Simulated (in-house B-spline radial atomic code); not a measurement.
Theory: scalar-relativistic (spin-free one-electron X2C) exchange-only LDA (Slater), spin-polarised, spherical fractional occupations, Fermi nucleus, basis-set limit (computed with an in-house B-spline radial code). The occupation of the 7s shell is varied from No⁺ ([Rn] 5f14 7s1 (high spin)) to No ([Rn] 5f14 7s2), with spherical fractional occupations. Wanted, and plotted below: the total energy less the straight line between the end points, and the eigenvalue of 7s↓ (the dashed line is minus the energy to take the whole electron out).

The curve is convex (below the straight line), with the largest deviation among the points computed, −0.60 eV, at 0.5. The end points differ by 5.83 eV, the energy to take the electron out. The eigenvalue, which is the slope of the energy (Janak's theorem), moves from −7.33 eV at 0.19 to −3.43 eV at 1; for a straight line it would stay constant, and a parabola would sag by an eighth of this change, scaled to a whole electron, 0.60 eV. Convexity is the delocalisation error: fractional charges are too low in energy.

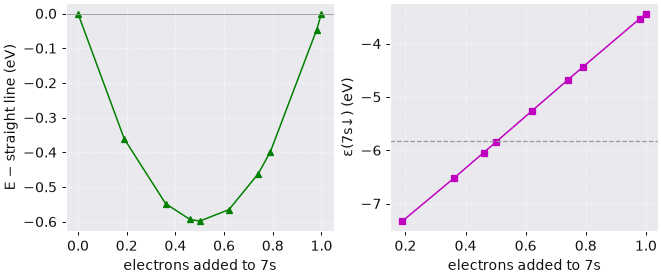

Timing: 10 timed runs behind this needed 0.27 to 0.4 s of wall time each (median 0.28 s), on one thread (processor not recorded).
